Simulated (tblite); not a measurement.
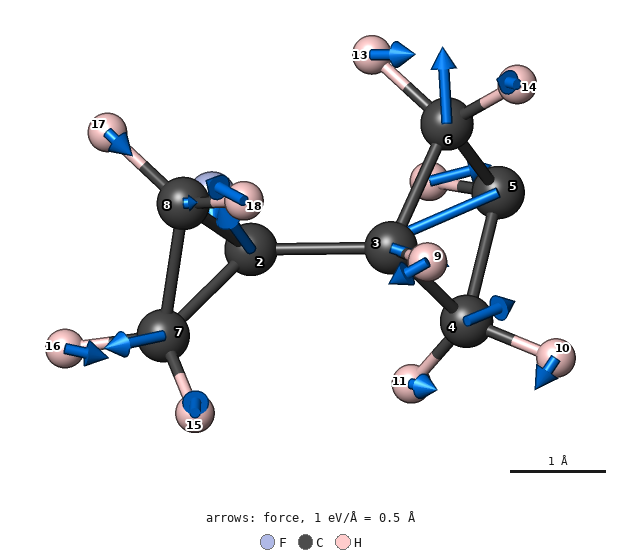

Starting geometry of C$_{7}$H$_{10}$F (multiplicity 2) with the computed forces as blue arrows. The picture is a ball-and-stick view, seen at a tilt.

Method: tblite, GFN2-xTB geometry optimisation, gas phase. 

Question: Is this structure relaxed? If not, where do the atoms go?

Answer: It isn't relaxed: the largest force vector, on a C atom, is 2.62 eV/Å. The final displacements have little in common with the starting forces (cosine between the two patterns 0.26). After 81 geometry steps the energy has fallen by 100.7 kJ/mol. An H atom moves most after the best rigid fit: 1.48 Å. By element the largest moves are H 1.48 Å, F 0.32 Å, C 0.27 Å. Near-neighbour distances that change, for instance: C–C 1.544 → 1.482 Å, C–H 1.116 → 1.070 Å, C–C 1.523 → 1.548 Å, C–H 1.119 → 1.096 Å. Bond angles that change, for instance: C–C–H 106.0° → 132.4°, C–C–H 108.6° → 132.5°, C–C–C 111.0° → 122.4°.

Timing: the GFN2-xTB geometry optimisation behind this (18 atoms in its input) took 1.5 s of wall time on one thread of Intel Xeon at 2.5 GHz, with a peak memory of 0.18 GiB. The host was shared with other jobs.
